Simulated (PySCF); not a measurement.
# One shape, several levels: C4H9NO (butyramide)

Aim: a comparison of 5 runs (B2PLYP/6-31G*, CAM-B3LYP/6-31G*, M06-2X/6-31G*, wB97M-V/6-31G*, wB97X/6-31G*) of C4H9NO (butyramide). 

The calculation is run with PySCF 2.14.0.

1 further run of the same task is left out (set aside as unsound or not needed).

### Step 1. Starting point

C4H9NO has 15 atoms, charge 0, and is taken as a singlet. As SMILES, `CCCC(N)=O`. Geometry: relaxed at GFN2-xTB. This is one conformer, not always the lowest.

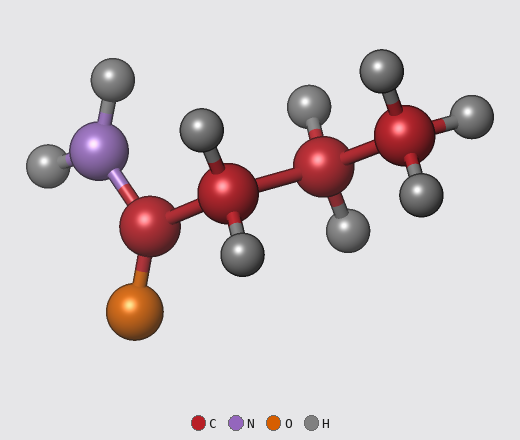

Viewed from a chosen angle; carbon red, nitrogen purple, oxygen orange, hydrogen grey.

### Step 2. The energy at B2PLYP/6-31G(d) (spherical functions) (run 1)

Contents of input.xyz:

```xyz
15

C     -1.607100    -1.435980    -0.244910
C     -0.196410    -0.876130    -0.111920
C     -0.166130     0.634850    -0.366940
C      1.256510     1.149340    -0.257050
N      1.647350     1.424780     1.011420
O      1.998820     1.285560    -1.202150
H     -1.995020    -1.257660    -1.244890
H     -2.277070    -0.964250     0.471170
H     -1.608910    -2.507790    -0.062130
H      0.462360    -1.366980    -0.830470
H      0.187340    -1.086790     0.889510
H     -0.811300     1.148330     0.348370
H     -0.524930     0.837110    -1.376430
H      1.041750     1.288240     1.800270
H      2.592750     1.727370     1.176140
```

Contents of calc.py:

```python
from pyscf import gto, dft, mp

mol = gto.Mole()
mol.atom = 'input.xyz'
mol.basis = '6-31g*'
mol.verbose = 4
mol.max_memory = 1860
mol.build()

ks = dft.RKS(mol)
ks.xc = '0.53*HF + 0.47*B88, 0.73*LYP'
ks.conv_tol = 1e-10
ks.grids.level = 5
ks.kernel()
if not ks.converged:
    ks = ks.newton().run(ks.mo_coeff, ks.mo_occ)

pt = mp.MP2(ks, frozen=6).run()
e_tot = ks.e_tot + 0.27 * pt.e_corr
print('PT2 part  %.8f' % (0.27 * pt.e_corr))
print('Final energy', e_tot)
```

Command:

```
$ OMP_NUM_THREADS=1 python calc.py
```

The program printed:

```text
PySCF version 2.14.0

[... 87 lines left out ...]
converged SCF energy = -287.225703834635
[... 1 line left out ...]
******** <class 'pyscf.mp.mp2.RMP2'> ********
nocc = 18, nmo = 96
frozen orbitals 6
E(RMP2) = -288.261154177371  E_corr = -1.035450342736
E(SCS-RMP2) = -288.239583694844  E_corr = -1.01387986020899
E_corr(same-spin) = -0.26383909739332
E_corr(oppo-spin) = -0.771611245342681
PT2 part  -0.27957159
Final energy -287.5052754271734
```

Wall time 69 s (1 thread of Intel Xeon at 2.50GHz (Skylake/Cascade Lake), shared host); peak memory 0.54 GiB.

### Step 3. A single-point energy at CAM-B3LYP/6-31G(d) (spherical functions) (run 2)

Contents of job.py:

```python
from pyscf import gto, dft

system = gto.M(
    atom='''
C     -3.036979    -2.713609    -0.462813
C     -0.371161    -1.655646    -0.211498
C     -0.313940     1.199693    -0.693416
C      2.374460     2.171938    -0.485754
N      3.113040     2.692444     1.911307
O      3.777222     2.429356    -2.271734
H     -3.770041    -2.376633    -2.352501
H     -4.303039    -1.822168     0.890382
H     -3.040399    -4.739036    -0.117409
H      0.873734    -2.583218    -1.569361
H      0.354021    -2.053735     1.680930
H     -1.533135     2.170029     0.658324
H     -0.991974     1.581909    -2.601076
H      1.968622     2.434421     3.402017
H      4.899587     3.264256     2.222582
''',
    max_memory=1860,
    unit='bohr',
    basis='6-31g*',
    verbose=3,
    charge=0,
)

calc0 = dft.RKS(system, xc='cam-b3lyp')
calc0.conv_tol = 1e-10
calc0.grids.level = 5
calc0.kernel()
if not calc0.converged:
    calc0 = calc0.newton().run(calc0.mo_coeff, calc0.mo_occ)

energy = calc0.e_tot
print('Final energy', energy)
```

Command:

```
$ OMP_NUM_THREADS=1 python job.py
```

The program printed:

```text
converged SCF energy = -287.684683338493
Final energy -287.6846833384932
```

It took 2 min on 1 thread of Intel Xeon at 2.50GHz (Skylake/Cascade Lake), shared host; peak memory 0.54 GiB.

### Step 4. The energy at M06-2X/6-31G(d) (spherical functions) (run 3)

Contents of calc.py:

```python
# butyramide
from pyscf import gto, dft

mol = gto.M(
    atom='''
C     -1.607100    -1.435980    -0.244910
C     -0.196410    -0.876130    -0.111920
C     -0.166130     0.634850    -0.366940
C      1.256510     1.149340    -0.257050
N      1.647350     1.424780     1.011420
O      1.998820     1.285560    -1.202150
H     -1.995020    -1.257660    -1.244890
H     -2.277070    -0.964250     0.471170
H     -1.608910    -2.507790    -0.062130
H      0.462360    -1.366980    -0.830470
H      0.187340    -1.086790     0.889510
H     -0.811300     1.148330     0.348370
H     -0.524930     0.837110    -1.376430
H      1.041750     1.288240     1.800270
H      2.592750     1.727370     1.176140
''',
    verbose=3,
    max_memory=1860,
    basis='6-31g*',
)

mf = dft.RKS(mol)
mf.xc = 'm06-2x'
mf.grids.level = 5
mf.conv_tol = 1e-10
mf.kernel()
if not mf.converged:
    mf = mf.newton().run(mf.mo_coeff, mf.mo_occ)

e_tot = mf.e_tot
print('E = %.10f Eh' % e_tot)
```

Command:

```
$ OMP_NUM_THREADS=1 python calc.py
```

The program printed:

```text
converged SCF energy = -287.695514560764
E = -287.6955145608 Eh
```

It took 1.8 min on 1 thread of Intel Xeon at 2.50GHz (Skylake/Cascade Lake), shared host; peak memory 0.59 GiB.

Run 4 isn't shown in full; the table further down has it.

### Step 5. The energy at wB97X/6-31G(d) (spherical functions) (run 5)

Contents of job.py:

```python
# butyramide
from pyscf import gto, dft

mol = gto.M(
    atom=[
    ('C', (-1.607100, -1.435980, -0.244910)),
    ('C', (-0.196410, -0.876130, -0.111920)),
    ('C', (-0.166130, 0.634850, -0.366940)),
    ('C', (1.256510, 1.149340, -0.257050)),
    ('N', (1.647350, 1.424780, 1.011420)),
    ('O', (1.998820, 1.285560, -1.202150)),
    ('H', (-1.995020, -1.257660, -1.244890)),
    ('H', (-2.277070, -0.964250, 0.471170)),
    ('H', (-1.608910, -2.507790, -0.062130)),
    ('H', (0.462360, -1.366980, -0.830470)),
    ('H', (0.187340, -1.086790, 0.889510)),
    ('H', (-0.811300, 1.148330, 0.348370)),
    ('H', (-0.524930, 0.837110, -1.376430)),
    ('H', (1.041750, 1.288240, 1.800270)),
    ('H', (2.592750, 1.727370, 1.176140)),
],
    verbose=4,
    basis='6-31g*',
    max_memory=1860,
    charge=0,
)

ks = dft.RKS(mol)
ks.xc = 'wb97x'
ks.grids.level = 5
ks.conv_tol = 1e-10
ks.kernel()
if not ks.converged:
    ks = ks.newton().run(ks.mo_coeff, ks.mo_occ)

e_final = ks.e_tot
print('Final energy', e_final)
```

Command:

```
$ OMP_NUM_THREADS=1 python job.py
```

The program printed:

```text
PySCF version 2.14.0

[... 84 lines left out ...]
converged SCF energy = -287.761516880879
Final energy -287.7615168808788
```

Run time: 2 min. Hardware: 1 thread of Intel Xeon at 2.50GHz (Skylake/Cascade Lake), shared host; peak memory 0.54 GiB.

### Step 6. All runs side by side

| run | level | frozen core orbitals | nlc grid | energy (Eh) | dipole moment (D) | HOMO energy (eV) | LUMO energy (eV) | wall time |
| --- | --- | --- | --- | --- | --- | --- | --- | --- |
| 1 | B2PLYP/6-31G* (spherical functions) | 6 | – | -287.505275 | 3.86 | -8.40 | 2.92 | 69 s |
| 2 | CAM-B3LYP/6-31G* (spherical functions) | – | – | -287.684683 | 3.73 | -8.22 | 2.59 | 2 min |
| 3 | M06-2X/6-31G* (spherical functions) | – | – | -287.695515 | 3.74 | -8.48 | 2.34 | 1.8 min |
| 4 | wB97M-V/6-31G* (spherical functions) | – | 1 | -287.700021 | 3.70 | -9.21 | 3.63 | 7.5 min |
| 5 | wB97X/6-31G* (spherical functions) | – | – | -287.761517 | 3.75 | -9.28 | 3.66 | 2 min |

### Step 7. Outcome

```
            quantity          value
 run 5: total energy  -287.76152 Eh
run 5: dipole moment         3.75 D
  run 5: HOMO energy       -9.28 eV
  run 5: LUMO energy        3.66 eV
run 5: HOMO–LUMO gap       12.94 eV
```

The dipole moment (its size) runs from 3.70 D (wB97M-V/6-31G*) to 3.86 D (B2PLYP/6-31G*). A double hybrid's value is that of its SCF part. The HOMO–LUMO gap runs from 10.81 eV (CAM-B3LYP/6-31G*) to 12.94 eV (wB97X/6-31G*). Totals of different functionals can't be ranked against each other. All runs together took 14 min, the longest 7.5 min.
